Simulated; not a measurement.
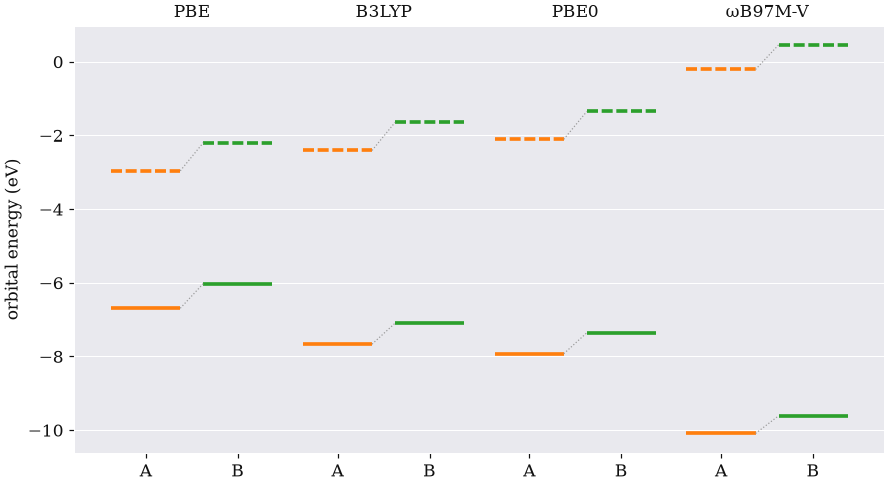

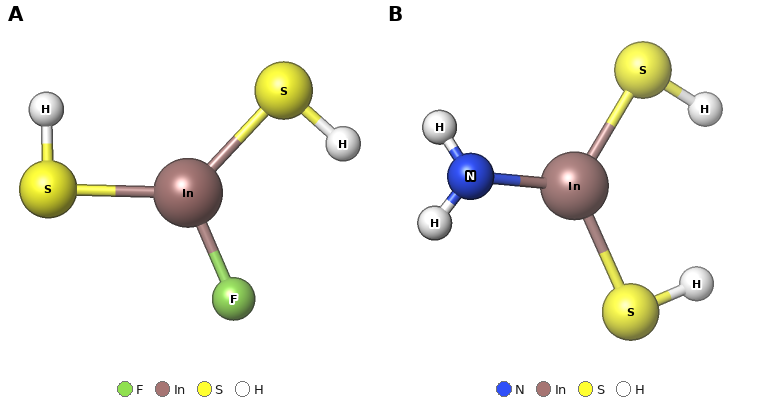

One change: A, InH₂S₂F (SMILES [F][In]([SH])[SH]), becomes B, InNH₄S₂ (SMILES [NH2][In]([SH])[SH]). F on In is replaced by NH₂. HOMO (solid) and LUMO (dashed) computed in def2-TZVPP at PBE0-D4/def2-TZVP geometries, both minima by their frequencies, gas phase. Empty levels above zero depend strongly on the basis.

> What does the change do to HOMO and LUMO?

PBE: the HOMO rises by 0.67 eV, the LUMO rises by 0.76 eV, and the separation goes from 3.73 to 3.82 eV. B3LYP: the HOMO rises by 0.57 eV, the LUMO rises by 0.76 eV, and the separation goes from 5.26 to 5.45 eV. PBE0: the HOMO rises by 0.57 eV, the LUMO rises by 0.76 eV, and the separation goes from 5.82 to 6.01 eV. ωB97M-V: the HOMO rises by 0.48 eV, the LUMO rises by 0.67 eV, and the separation goes from 9.88 to 10.07 eV.

> Do the functionals agree on the effect?

They agree on the direction for both levels; the HOMO shift lies between 0.48 and 0.67 eV and the LUMO shift between 0.67 and 0.76 eV, while the separations themselves differ by up to 6.2 eV between functionals.

Caveats: core potentials past krypton; spin-orbit coupling is left out, and with In it can shift these values.
